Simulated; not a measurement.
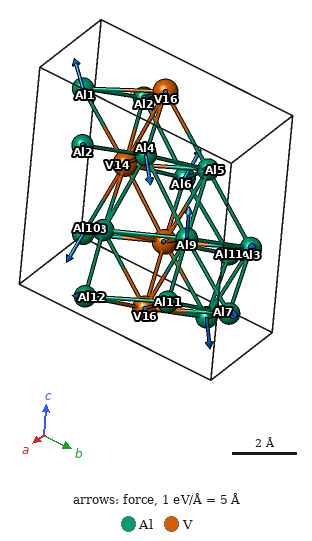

Starting geometry of crystalline Al13V3 (a generated structure, set up in P1) (coarse preliminary run) with the computed forces as blue arrows. The picture is a ball-and-stick view of the cell of the calculation, seen slightly off an axis.

Case: elements placed on the fcc lattice with like neighbours, relaxed further on a centred mesh.

Method: DFT PBE, scalar-relativistic, plane waves, PAW.

The input:
```yaml
crystal:
  lattice:
    - [-3.9623753342, 3.9632679253, -3.9594855682]
    - [3.9582474631, 3.9671311704, 3.9674766844]
    - [3.970561719, -3.9712590415, -3.9756630692]
  atoms:
    - { symbol: Al, position: [0.2550802729, 0.0145880963, 0.7450943607] }
    - { symbol: Al, position: [0.0040175604, 0.2509527199, 0.752387959] }
    - { symbol: Al, position: [0.4843846373, 0.9910723841, 0.4925333665] }
    - { symbol: Al, position: [0.7347006406, 0.4940050506, 0.7559104215] }
    - { symbol: Al, position: [0.4981242872, 0.745082155, 0.7484341242] }
    - { symbol: Al, position: [0.0104769588, 0.4936839479, 0.4898449784] }
    - { symbol: Al, position: [0.7580341364, 0.9909607939, 0.2504839133] }
    - { symbol: Al, position: [0.4983050566, 0.2510439018, 0.2505173744] }
    - { symbol: Al, position: [0.7346758524, 0.738186693, 0.4794792237] }
    - { symbol: Al, position: [0.0109762872, 0.0145339067, 0.0213902482] }
    - { symbol: Al, position: [0.0001648217, 0.7489619108, 0.2505032385] }
    - { symbol: Al, position: [0.7581520027, 0.2648716282, 0.008419646] }
    - { symbol: Al, position: [0.2547339624, 0.7382267361, 0.0105534221] }
    - { symbol: V, position: [0.2557707571, 0.2600638873, 0.5059551491] }
    - { symbol: V, position: [0.2555537756, 0.493429722, 0.2503448439] }
    - { symbol: V, position: [0.4890932289, 0.4934737405, 0.9949553154] }
  symmetry: { detect: false }
basis:
  ecutwfc: 420
kpoints:
  mp_grid: { grid: [4, 4, 4] }
hamiltonian:
  xc: pbe
scf:
  occupations: { method: gaussian, width: 0.1 }
  lower_state_search: "off"
output:
  forces: true
  stress: true
  eigenvalues: true
relax:
  adjacent_minimum: "off"
  f_tol: 0.04
  max_steps: 25
  cell: { stress_tol: 0.3 }
```

Launched with:
```bash
dft run input.yaml --threads 4 --pin off --max-ram 9216MiB --backend cpu --events-out ev --progress --plain --runs-dir out
```

Question: Is this structure relaxed? If not, where do the atoms go?

Answer: It isn't relaxed: the largest force vector, on Al6, is 0.22 eV/Å. The atoms end up moving mostly along the starting forces (cosine between the two patterns 0.96). The largest moves relative to the cell, 0.034 Å, are those of Al1, Al4, Al6, Al9 and Al10. Al6 goes along [−1 1 3]. By element the largest moves are Al 0.034 Å, V 0.003 Å. The volume changes by −0.4 %, with a 6.862 → 6.851 Å (−0.2 %), b 6.866 → 6.852 Å (−0.2 %), c 6.881 → 6.883 Å (0.0 %). Near-neighbour distances that change, for instance: Al1–Al13 3.043 → 2.976 Å, Al4–Al9 2.926 → 2.875 Å, Al1–Al10 2.923 → 2.875 Å, Al10–V14 2.721 → 2.750 Å. The space group, which depends on the tolerance, stays R32 (No. 155). The energy falls by 25.1 meV per cell of the calculation in 2 accepted moves (3 points after the start). Largest force component: 0.19 eV/Å at the start, 0.012 eV/Å at the end. The pressure goes from −0.24 to −0.07 GPa. At 1 point the geometry stayed and the basis and grid were re-selected for the new cell (energy shift of 0.4 meV per cell of the calculation at most each time).

Time and hardware: the PBE cell relaxation behind this (16 atoms in its input) took 57 s of wall time on 4 threads of Arm Neoverse V1, with a peak memory of 0.84 GiB. The host was shared, so the time is rough. The program was a development build.
